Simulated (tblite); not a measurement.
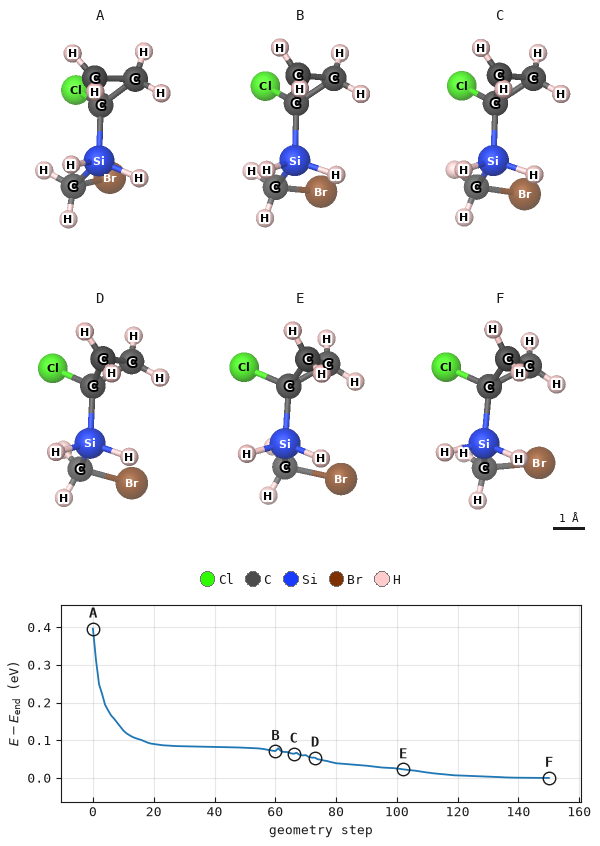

Frames of a relaxation of C4H8BrClSi, marked on the history of the run. A ball-and-stick model, seen from a free direction.

All numbers below come from GFN2-xTB geometry optimisation, gas phase (tblite 0.8.0). 

Q: What happens along the run?

A: The energy falls by 0.396 eV in 150 geometry steps. The atom that moves furthest after the best rigid fit is the Cl atom (1.38 Å). Largest moves by element: Cl 1.38 Å, Br 1.15 Å, H 1.03 Å, Si 0.52 Å, C 0.51 Å. Among the contacts that change: Br–Cl 3.246 → 4.573 Å, C–H 1.115 → 1.079 Å, C–Si 1.874 → 1.909 Å, C–H 1.101 → 1.086 Å. Among the angles between lasting bonds that change: Si–C–C 112.8° → 123.0°, Cl–C–Si 116.6° → 110.2°, Si–C–H 107.3° → 113.3°. Among other motions, torsion angles change about C–Si by about 60°. From step 0 to 60: the Br atom moves most (0.61 Å), energy −0.325 eV. From step 60 to 66: the Br atom moves most (0.17 Å), energy −0.007 eV. From step 66 to 73: the Cl atom moves most (0.40 Å), energy −0.010 eV. From step 73 to 102: Cl and Br atoms move most (0.48 Å), energy −0.031 eV. From step 102 to 150: the Br atom moves most (0.58 Å), energy −0.023 eV.

Run time: the GFN2-xTB geometry optimisation behind this (15 atoms in its input) took 2.2 s on one thread of Arm Neoverse N1, with a peak memory of 0.18 GiB. The host was shared, so the time is rough.
